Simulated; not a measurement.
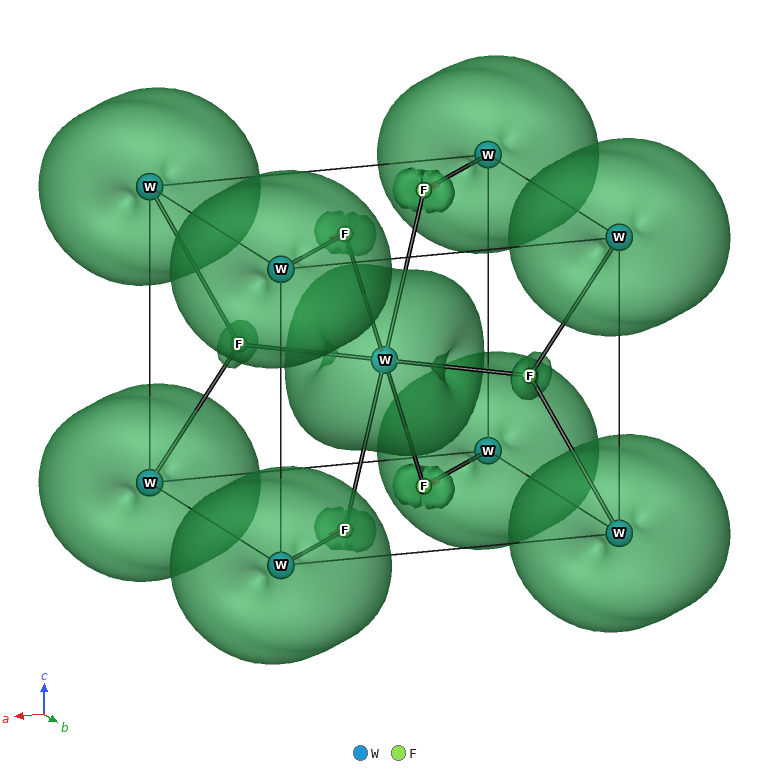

Figure 1: WF₂. Isosurfaces of the spin density at +0.08 (green) and −0.08 e/Å³ (red), seen at an oblique angle. Sticks mark near contacts.

Space group P4₂/mnm; started from the rutile prototype, which need not be the ambient phase; the SCF solution may not be the lowest one; Hubbard U of 6.2 eV on W d only; the program warned that another magnetic order may lie lower; spin-polarised.

All numbers below come from an electronic-structure code, DFT PBE+U, scalar-relativistic, plane waves, PAW.

The density is the valence pseudo-density of a PAW calculation; it isn't the true density close to the nuclei.

```
CELL_PARAMETERS angstrom
4.92267 0.00000 0.00000
0.00000 4.92267 0.00000
0.00000 0.00000 4.14124
ATOMIC_POSITIONS crystal
W 0.00000 0.00000 0.00000
W 0.50000 0.50000 0.50000
F 0.30970 0.30970 0.00000
F 0.69030 0.69030 0.00000
F 0.80970 0.19030 0.50000
F 0.19030 0.80970 0.50000
```

Q: Where is the spin, and how is it ordered?

A: The largest spin moments sit on W: +2.1 μB (×2) in one cell of 6 atoms: parallel main moments (a ferromagnetic arrangement) in this solution. The cell of the calculation (6 atoms) carries 8.0 μB of net spin moment.

Time and hardware: a run of the PBE+U cell relaxation behind this (6 atoms in its input) needed 96 s on one thread of Arm Neoverse V2, with a peak memory of 0.89 GiB. Launch command: `dft run input.yaml --threads 1 --pin off --max-ram 2560MiB --backend cpu --events-out ev --progress --plain --runs-dir out`. The host was shared, and the program was a development build.
